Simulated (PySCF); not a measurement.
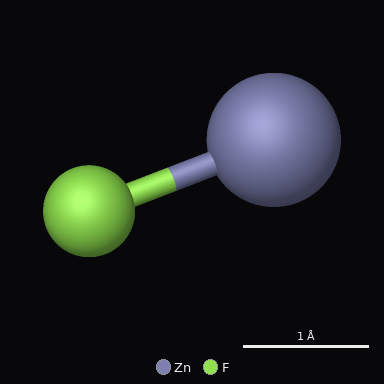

A diatomic species, drawn at its MP2/STO-3G (UHF) bond length. State: charge +1, triplet. Singly occupied orbitals: σ↑ δ↑. Program: PySCF 2.14.0; non-relativistic.

Give the equilibrium distance and the harmonic wavenumber with CCSD/STO-3G (UHF); HF/STO-3G (UHF); LC-wPBE/STO-3G (UKS); MP2/STO-3G (UHF); PBE/STO-3G (UKS); PBE0/STO-3G (UKS); PBEsol/STO-3G (UKS); PW91/STO-3G (UKS); r2SCAN/STO-3G (UKS); revPBE/STO-3G (UKS).

The species is ZnF⁺.

```
               level  r_e (Å)  ω_e (cm⁻¹)
   CCSD/STO-3G (UHF)    1.598         757
     HF/STO-3G (UHF)    1.573         840
LC-wPBE/STO-3G (UKS)    1.510         895
    MP2/STO-3G (UHF)    1.604         797
    PBE/STO-3G (UKS)    1.540         796
   PBE0/STO-3G (UKS)    1.538         832
 PBEsol/STO-3G (UKS)    1.527         811
   PW91/STO-3G (UKS)    1.538         801
 r2SCAN/STO-3G (UKS)    1.537         833
 revPBE/STO-3G (UKS)    1.553         778
```

The run warned: fragment energies failed.
